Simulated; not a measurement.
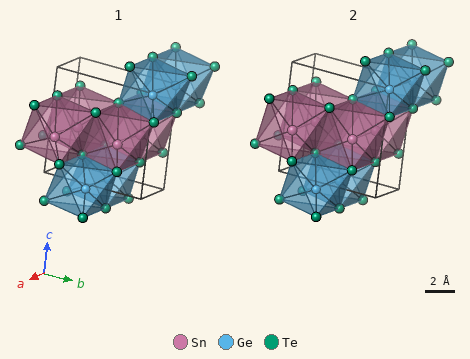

Two geometries of solid SnGeTe₂ (a generated structure, set up in P1) (coarse preliminary run), drawn at one scale. One is the start of a relaxation, the other its converged end. The picture is a polyhedral view of the cell of the calculation, repeated 2 × 1 × 1 with one cell outlined, seen slightly off an axis.

These are results of an electronic-structure code, DFT PBE, scalar-relativistic, plane waves, PAW, not measurements. Set-up: plane-wave cutoff 420 eV; k-point mesh 4 × 2 × 4; occupations gaussian; smearing width 0.1 eV; no spin polarisation; cell and atoms relaxed; force threshold 0.025 eV/Å; at most 60 steps.

Which geometry has the lower energy?

Structure 2 is the relaxed one. The energy falls by 139 meV per atom in 5 accepted moves (7 points after the start). The largest force component goes from 1.8 to 0.011 eV/Å. The pressure goes from 4.93 to 0.03 GPa. The line search rejected the trial step at point 4 of the run. The SCF was repeated once at an unchanged geometry on a basis and grid sized afresh for the cell, which shifted the energy by 0.3 meV per atom at most. The atom that moves furthest relative to the cell is a Ge atom (0.33 Å along [1 −2 −2]). Largest moves by element: Ge 0.33 Å, Sn 0.30 Å, Te 0.21 Å. The volume changes by +5.1 %, with a 4.356 → 4.369 Å (+0.3 %), b 7.615 → 7.597 Å (−0.2 %), c 7.618 → 7.864 Å (+3.2 %), α 100.7° → 100.0°, β 108.9° → 106.1°, γ 88.8° → 90.0°. Among the contacts that change: Ge–Te 2.803 → 3.159 Å, Sn–Te 3.678 → 3.361 Å, Ge–Te 3.249 → 2.950 Å, Sn–Te 2.748 → 3.013 Å. Bond angles that change, for instance: Te–Sn–Te 106.1° → 92.1°, Sn–Te–Sn 104.1° → 92.0°, Te–Sn–Te 160.4° → 171.7°. The space group (tolerance 0.01 Å) goes from P1 (No. 1) to Cm (No. 8).

Time and hardware: the PBE cell relaxation behind this (8 atoms in its input) took 2.2 min of wall time on one thread of Intel Xeon 6975P-C (Granite Rapids), with a peak memory of 0.66 GiB. Command: `dft run input.yaml --threads 1 --pin off --max-ram 3072MiB --backend cpu --events-out ev --progress --plain --runs-dir out`. The host was shared, and the program was a development build.
